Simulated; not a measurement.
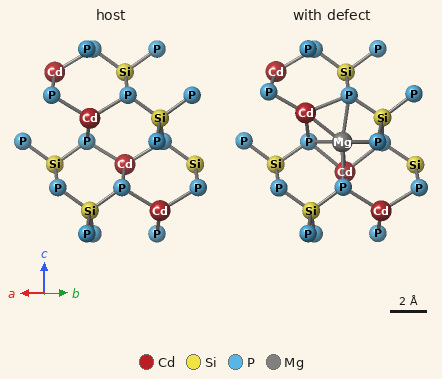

Left: perfect CdSiP₂. Right: the same region with one point defect, after relaxing the atoms in a supercell of 64 sites. A ball-and-stick model of the atoms within 6.0 Å of one point, in a slice 4.2 Å thick across the line of sight, seen along [110].

Method: DFT, PBEsol, PAW, plane waves. (plane-wave cutoff 420 eV; k-point mesh 1 × 1 × 1; mesh shifted by (0.25, 0.25, 0.25); collinear spin) Fermi-Dirac smearing of 0.01 eV. The axes drawn are those of the host's conventional cell.

Which defect is it?

An extra magnesium atom is put between the host's atoms (an interstitial).

The charge state of the cell is 0.

What does the relaxation do around it?

The Mg atom starts with 2 Cd at 2.39 Å, 2 Si at 2.39 Å, 5 P at 2.58 to 2.83 Å around its place and ends with 6 P at 2.60 to 2.86 Å, 2 Cd at 2.67 to 2.68 Å, 2 Si at 2.69 to 2.74 Å. Of the host's atoms, a cadmium atom moves furthest from its site, by 0.51 Å. The Mg atom itself moves 0.32 Å from where it was put. The cell ends without a net magnetic moment.

Time and hardware: the PBEsol relaxation behind this (65 atoms in its input) took 7.2 s of wall time on one NVIDIA GB200 GPU, with 8 threads of Arm Neoverse V2. The machine was shared, so the time is rough. The program was a development build.
